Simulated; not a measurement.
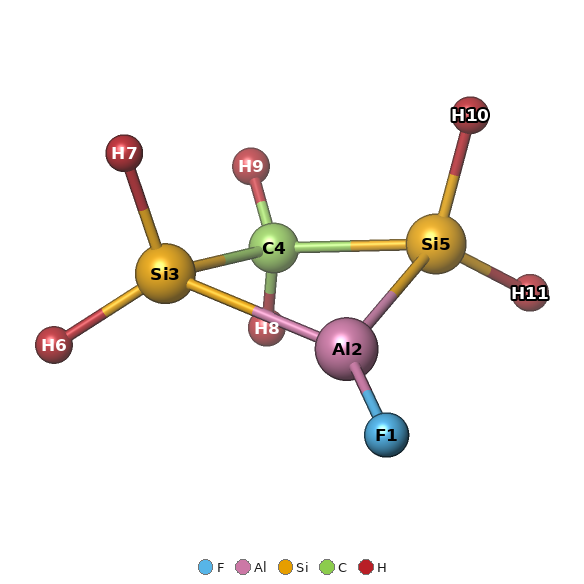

Distant atoms are faded towards the background colour. Computed geometry: PBE-D4/def2-SVP optimisation. No frequency run is at hand to confirm it as a minimum.

### How is the 4-membered ring Al2–Si3–C4–Si5 puckered?

It is puckered (butterfly). The Cremer–Pople amplitude Q is 0.32 Å.

### Give the torsion angles round the ring, beginning with the bond from its second to its third atom.

−20°, 20°, −15°, 15°.

The run behind this (11 atoms in its input) took 16 s on 4 threads of Arm Neoverse V1. The host was shared, and the program was a development build.
